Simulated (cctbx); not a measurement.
# Structure factors of Ga₂O₃: free atoms against the crystal

Ga₂O₃, monoclinic, space group C2/m (No. 12), a = 12.545 Å, b = 3.114 Å, c = 5.936 Å and β = 103.7°. Static structure factors of the conventional cell, from a PBE density from GPAW (a 550 eV cutoff and 6 × 4 × 6 k-points in the primitive cell), are set against those of free spherical atoms at the same places. The geometry is the one relaxed with PBE. The right panel gives the relative changes of the structure factors for X-rays and for electrons, without the weakest reflections.

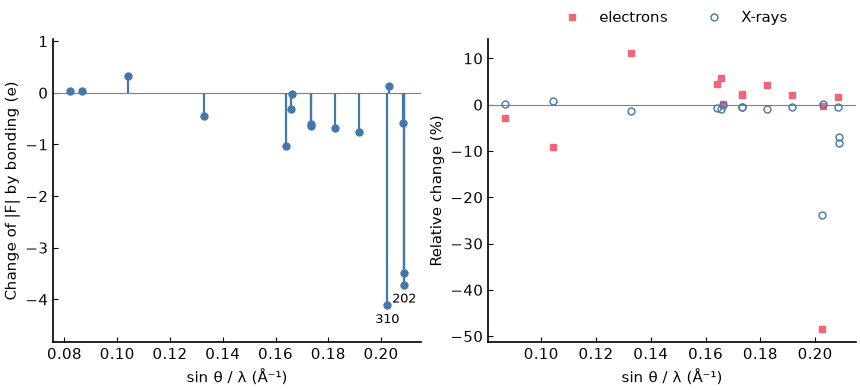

Among the reflections shown the largest change is on 310: |F| goes from 17.32 to 13.21 e, a change of −23.8 %. Electrons feel the nuclei and the electrons together, and at low angles the two nearly cancel, so the same change of density weighs more: for electrons the structure factor of 310 changes by −48.4 %, for X-rays by −23.8 %.

| reflection | d (Å) | free atoms (e) | crystal (e) | change (e) |
| --- | --- | --- | --- | --- |
| 200 | 6.093 | 3.04 | 3.06 | 0.026 |
| 001 | 5.766 | 19.42 | 19.46 | 0.037 |
| −2 0 1 | 4.795 | 37.03 | 37.35 | 0.316 |
| 201 | 3.765 | 33.05 | 32.60 | −0.457 |
| 400 | 3.046 | 133.58 | 132.54 | −1.038 |
| 110 | 3.017 | 30.49 | 30.18 | −0.313 |
| −4 0 1 | 3.005 | 149.72 | 149.70 | −0.020 |
| −2 0 2 | 2.884 | 129.15 | 128.54 | −0.611 |

Values given without a source come from calculations.

Wall times in the study that this comes from, which may hold more runs than are used here (Ga2O3), on shared hosts:

| program | run | level | atoms | k-mesh | cutoff | hardware | wall time |
| --- | --- | --- | --- | --- | --- | --- | --- |
| GPAW | SCF and density | PBE | 10 | 6×4×6 | 550 eV | 8 MPI ranks of Arm Neoverse V2 | 29 s |
| cctbx | structure factors | – | – | – | – | 1 thread of Arm Neoverse V2 | 0.28 s |

Each time is that of one step. Some steps read the files of earlier runs, which need not all be listed here.
